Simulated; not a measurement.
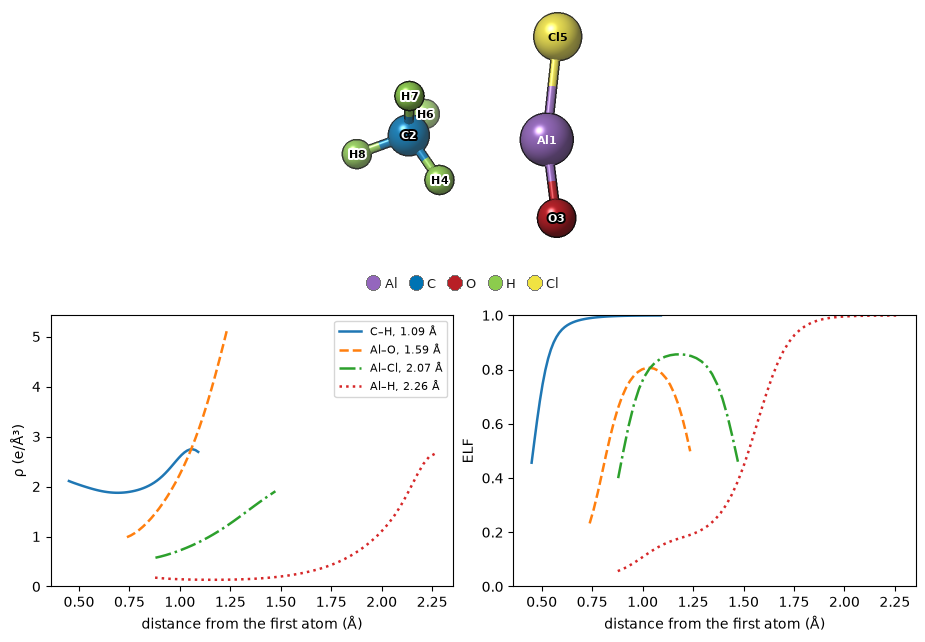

Figure. AlClO···CH4. Electron density and electron localisation function along straight lines between neighbouring atoms. The curves leave out the atomic cores. The structure is drawn too.

The product side of a reaction path; geometry: PBE0-D4/def2-TZVP.

All numbers below come from RKS PBE0-D4/def2-TZVPP.

```json
{"atom": "Al", "x (Å)": "-1.1262", "y (Å)": "1.2002", "z (Å)": "-0.3690"}
{"atom": "C", "x (Å)": "0.6884", "y (Å)": "-0.8057", "z (Å)": "0.1605"}
{"atom": "O", "x (Å)": "-1.7871", "y (Å)": "0.6590", "z (Å)": "-1.7155"}
{"atom": "H", "x (Å)": "-0.0125", "y (Å)": "-0.7436", "z (Å)": "-0.6878"}
{"atom": "Cl", "x (Å)": "-0.5697", "y (Å)": "2.2632", "z (Å)": "1.3149"}
{"atom": "H", "x (Å)": "0.1680", "y (Å)": "-0.8505", "z (Å)": "1.1184"}
{"atom": "H", "x (Å)": "1.4052", "y (Å)": "0.0171", "z (Å)": "0.1595"}
{"atom": "H", "x (Å)": "1.2338", "y (Å)": "-1.7395", "z (Å)": "0.0191"}
```

Compare the contacts.

C–H (1.09 Å): ρ at the midpoint is about 2 e/Å³; the ELF climbs to about 1 towards the hydrogen, as it does in any bond to H: an ordinary covalent bond to hydrogen.
Al–O (1.59 Å): ρ at the midpoint is about 1.1 e/Å³; the ELF peaks at about 0.80 in the valence shell of O, 0.6 Å from its nucleus, and is about 0.40 at the midpoint.
Al–Cl (2.07 Å): the density is about 0.78 e/Å³ at the midpoint; the ELF peaks at about 0.85 in the valence shell of Cl, 0.9 Å from its nucleus, and is about 0.80 at the midpoint.
Al1···H4 (2.26 Å): the density falls to about 0.13 e/Å³ on the way; the ELF climbs to about 1 towards the hydrogen.

Time and hardware: the PBE0-D4/def2-TZVPP run behind this (8 atoms in its input) took 2.2 s of wall time on 4 threads of Arm Neoverse V1. Command: `dft run in.yaml --threads 4 --pin off --events-out ev --progress --plain --max-ram 9574MiB`. The host was shared with other jobs. The program was a development build.
